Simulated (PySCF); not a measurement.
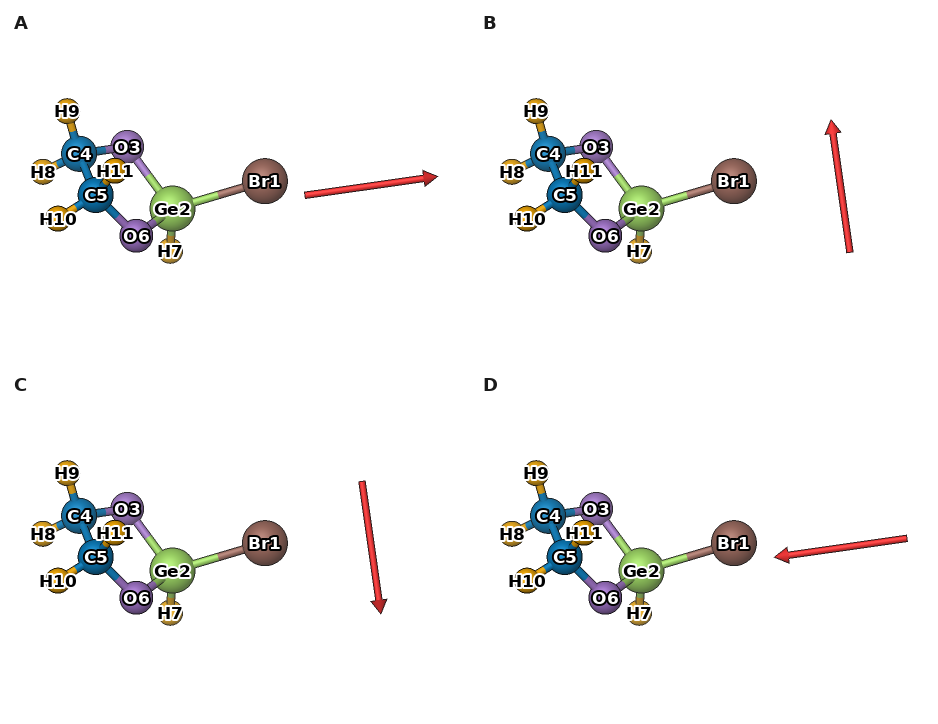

The same molecule four times, each with an arrow. The computed structure is the end point of a GFN2-xTB optimisation. No frequency run is at hand to confirm it as a minimum. Method: B3LYP/pcJ-1 (pcSseg-1 on Br) (pcSseg-1 on Ge), gas phase (PySCF 2.14.0).

### Which arrow points along the dipole moment, from the negative to the positive end?

D. The dipole moment is 1.74 D; it points from the side of Br1 to the side of H8 (the outermost atoms at the two ends).

The geometry is semi-empirical. Around Br, Ge such bond lengths and angles can be off by a tenth of an ångström or more and by several degrees, and values that hang on the shape move with them.

Cost: the PySCF run behind this (11 atoms in its input) took 31 s of wall time on one thread (processor not recorded).
